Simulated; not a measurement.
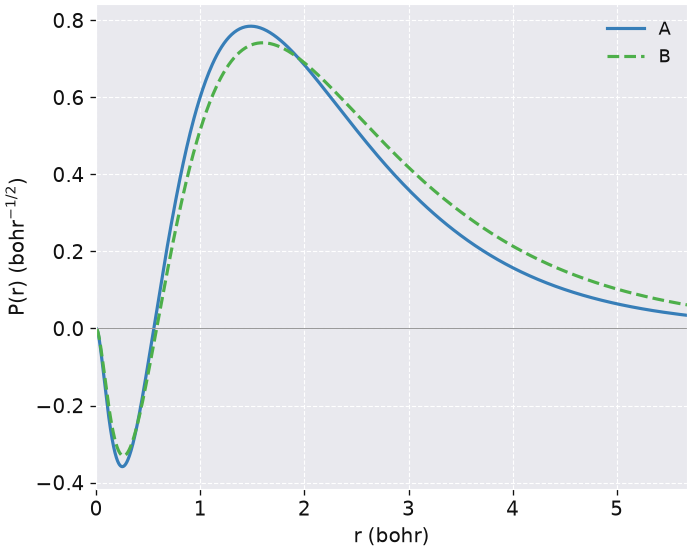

Two nuclei with the same 16 electrons, [Ne] 3s2 3p4 (high spin), were computed: S; Z = 16.5 with 16 electrons. Method: scalar-relativistic Kohn-Sham, SCAN, spin-polarised, spherical densities, finite nucleus; computed with the in-house radial solver.

The plot shows P(r) = r R(r) of the 3p up orbital in both runs (large components where relativistic).

Question: Assign A and B.

Answer: A is Z = 16.5 with 16 electrons (⟨r⟩ = 1.84 bohr, eigenvalue −14.0 eV); B is S (⟨r⟩ = 2.03 bohr, eigenvalue −8.14 eV). The larger nuclear charge pulls the orbital in.

Time and hardware: of two timed runs behind this, the shorter took 0.16 s of wall time and the longer 0.17 s, on one thread (processor not recorded).
